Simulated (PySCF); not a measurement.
# Run report: CH$_{7}$ClOSi$_{2}$, NMR shielding calculation

The run: NMR shielding calculation of CH$_{7}$ClOSi$_{2}$, SMILES [SiH3]O[SiH2]CCl. Method and program: GIAO KT3/cc-pVDZ NMR shielding, non-relativistic, gas phase (PySCF 2.14.0).

The geometry comes from this level: GFN2-xTB. Figures and captions count atoms from 1; the log counts them from 0 in places.

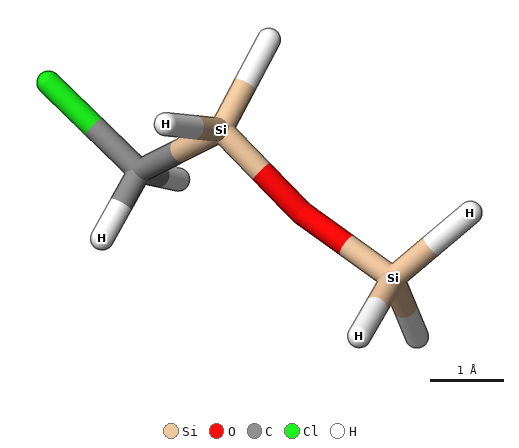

*The structure as given in the input (stick view, seen at a tilt).*

Bond lengths as drawn: C–Cl 1.78 Å, C–H 1.09 Å, C–Si 1.91 Å, H–Si 1.46 Å and O–Si 1.61 to 1.63 Å.

### Key numbers

| quantity | value |
| --- | --- |
| outcome | converged |
| total energy | −1166.115266 hartree |
| HOMO | −6.59 eV |
| LUMO | −0.85 eV |
| dipole moment | 2.03 D |
| isotropic shielding, Si | 446.3 to 454.9 ppm |
| isotropic shielding, O | 321.0 ppm |
| isotropic shielding, C | 164.3 ppm |
| isotropic shielding, Cl | 969.8 ppm |
| isotropic shielding, H | 26.7 to 28.7 ppm |
| hardware | 1 CPU thread, shared host |
| wall time | 46 s |
| peak memory | 0.5 GiB |

### Notes

Settings noted for this run: KT3/cc-pVDZ.

### Input file
```
{"job": {"kind": "nmr", "xc": "KT3", "basis": "cc-pVDZ", "pop": true}, "charge": 0, "multiplicity": 1}
Si     2.356152     0.008758     0.391681
O      0.788183    -0.061608    -0.030145
Si    -0.605346    -0.270027    -0.816868
C     -1.968854     0.272924     0.403697
Cl    -3.564849     0.047799    -0.357564
H      2.348598    -0.059257     1.850486
H      2.867864     1.278461    -0.117475
H      3.028528    -1.135125    -0.219346
H     -0.614305     0.595809    -1.991927
H     -0.755794    -1.686738    -1.133190
H     -1.976496    -0.316199     1.318633
H     -1.902482     1.324516     0.675992
```

The first line tells a small driver script what to run in PySCF; the rest is the geometry in Å.

Launched with:
```bash
OMP_NUM_THREADS=1 python <driver script> task.json out
```

### Output
```
coarse grid: 11384 points
cycle   1  E = -1165.9121812636  dE =  4.104e-01  |g| = 8.807e-01  |ddm| = 6.524e+00
cycle   2  E = -1165.1948961635  dE =  7.173e-01  |g| = 2.011e+00  |ddm| = 3.749e+00
cycle   3  E = -1166.0592591903  dE = -8.644e-01  |g| = 1.726e-01  |ddm| = 2.659e+00
cycle   4  E = -1166.0666460158  dE = -7.387e-03  |g| = 8.073e-02  |ddm| = 5.757e-01
cycle   5  E = -1166.0685623757  dE = -1.916e-03  |g| = 1.456e-02  |ddm| = 2.071e-01
cycle   6  E = -1166.0686123882  dE = -5.001e-05  |g| = 6.924e-03  |ddm| = 3.168e-02
cycle   7  E = -1166.0686258702  dE = -1.348e-05  |g| = 1.242e-03  |ddm| = 1.349e-02
cycle   8  E = -1166.0686262765  dE = -4.062e-07  |g| = 1.963e-04  |ddm| = 2.867e-03
final grid: 95624 points
cycle   9  E = -1166.1152065987  dE = -1.750e-05  |g| = 1.652e-02  |ddm| = 8.639e-02
cycle  10  E = -1166.1150638670  dE =  1.427e-04  |g| = 3.083e-02  |ddm| = 7.214e-02
cycle  11  E = -1166.1152633943  dE = -1.995e-04  |g| = 3.421e-03  |ddm| = 4.411e-02
cycle  12  E = -1166.1152662601  dE = -2.866e-06  |g| = 4.758e-04  |ddm| = 7.607e-03
cycle  13  E = -1166.1152663267  dE = -6.665e-08  |g| = 1.579e-04  |ddm| = 1.132e-03
cycle  14  E = -1166.1152663332  dE = -6.532e-09  |g| = 3.443e-05  |ddm| = 2.964e-04
cycle  15  E = -1166.1152663336  dE = -3.593e-10  |g| = 3.703e-06  |ddm| = 8.826e-05
```

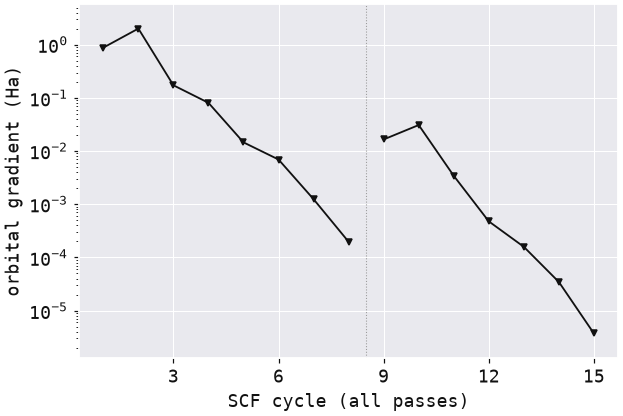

*Convergence of the self-consistent field: orbital gradient against the SCF cycle. The dotted line marks the change from a coarse to the final integration grid.*

The first 8 cycles use a coarse grid, the final grid takes over at cycle 9, and the field converges after 15 cycles in all.

```
converged SCF energy = -1166.1152663336

GIAO shielding tensors (ppm)
atom      isotropic    diamagn.    paramagn.     s11        s22        s33       span
  0 Si     454.929     881.278    -426.350    418.078    421.890    524.818    106.740
  1 O      320.962     385.926     -64.964    245.542    344.390    372.954    127.413
  2 Si     446.251     881.374    -435.123    423.821    425.619    489.315     65.494
  3 C      164.326     244.488     -80.162    140.859    149.154    202.964     62.106
  4 Cl     969.829    1145.123    -175.294    858.787    937.065   1113.635    254.847
  5 H       26.710      30.378      -3.668     22.804     25.420     31.907      9.103
  6 H       26.663      29.958      -3.295     22.996     25.127     31.867      8.871
  7 H       26.667      29.702      -3.034     23.012     25.119     31.872      8.860
  8 H       26.922      30.439      -3.517     22.982     26.290     31.494      8.512
  9 H       26.922      30.441      -3.519     23.015     26.321     31.430      8.415
 10 H       28.694      30.266      -1.572     23.065     28.171     34.845     11.780
 11 H       28.702      30.236      -1.534     23.089     28.160     34.856     11.767
```

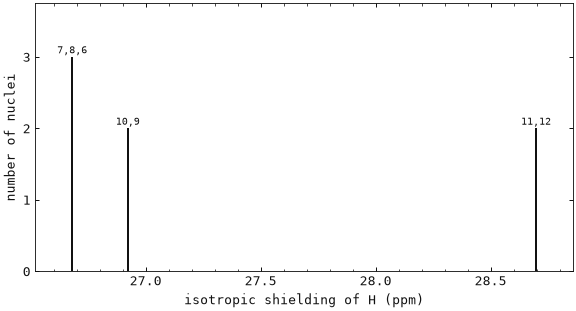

*Isotropic shieldings of the hydrogen nuclei in this fixed geometry, labelled by atom number; shielding grows to the right, so chemical shift grows to the left.*

The least shielded is H7 (26.7 ppm), the most shielded H12 (28.7 ppm).

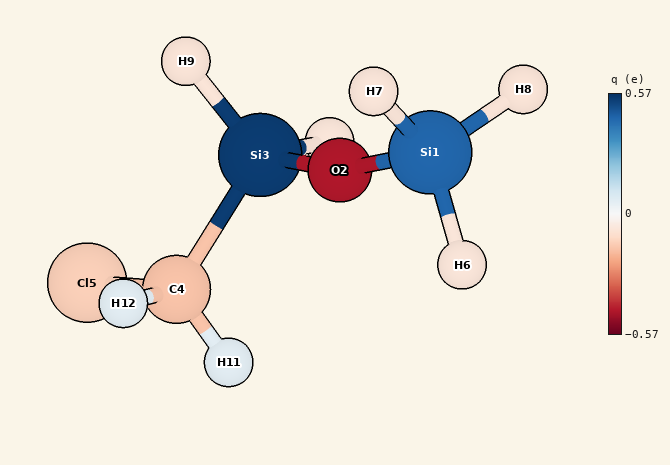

*Mulliken charges, as the colour of each atom (ball-and-stick view, seen at a tilt; atoms are numbered from 1 in the order of the input).*

By element: Si +0.45 to +0.54, O −0.46, C −0.16, Cl −0.14 and H −0.07 to +0.06 e.
